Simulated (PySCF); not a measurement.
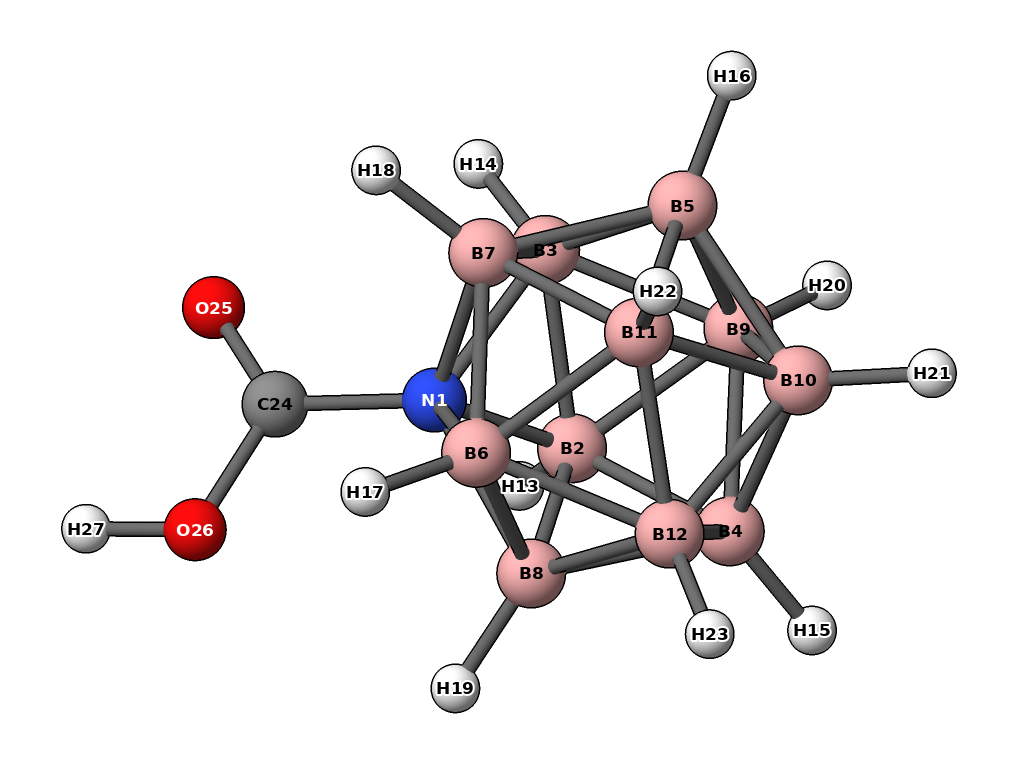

The questions are on isotropic NMR shieldings of the B atoms. The computed structure is the end point of a GFN2-xTB optimisation. No frequency run is at hand to confirm it as a minimum. Level of theory: GIAO PBE/pcSseg-1 NMR shielding, non-relativistic, gas phase (PySCF 2.14.0).

**Which B atom is the most shielded (lowest chemical shift)?**

B3 (107.9 ppm).

**Which B atom is the least shielded (highest chemical shift)?**

B10 (89.7 ppm).

**How wide is the range of B shifts?**

18.2 ppm.

Give the isotropic NMR shieldings of the B atoms atom by atom.

```json
{"atom": "B2", "σ (ppm)": "107.2"}
{"atom": "B3", "σ (ppm)": "107.9"}
{"atom": "B4", "σ (ppm)": "104.7"}
{"atom": "B5", "σ (ppm)": "106.3"}
{"atom": "B6", "σ (ppm)": "107.4"}
{"atom": "B7", "σ (ppm)": "107.0"}
{"atom": "B8", "σ (ppm)": "107.5"}
{"atom": "B9", "σ (ppm)": "106.0"}
{"atom": "B10", "σ (ppm)": "89.7"}
{"atom": "B11", "σ (ppm)": "104.6"}
{"atom": "B12", "σ (ppm)": "106.9"}
```

The geometry is semi-empirical. Around B such bond lengths and angles can be off by a tenth of an ångström or more and by several degrees, and values that hang on the shape move with them.

The PBE/pcSseg-1 NMR shielding run behind this (27 atoms in its input) took 66 s of wall time on one thread of Intel Xeon Platinum 8259CL, with a peak memory of 0.61 GiB. The host was shared, so the time is rough.
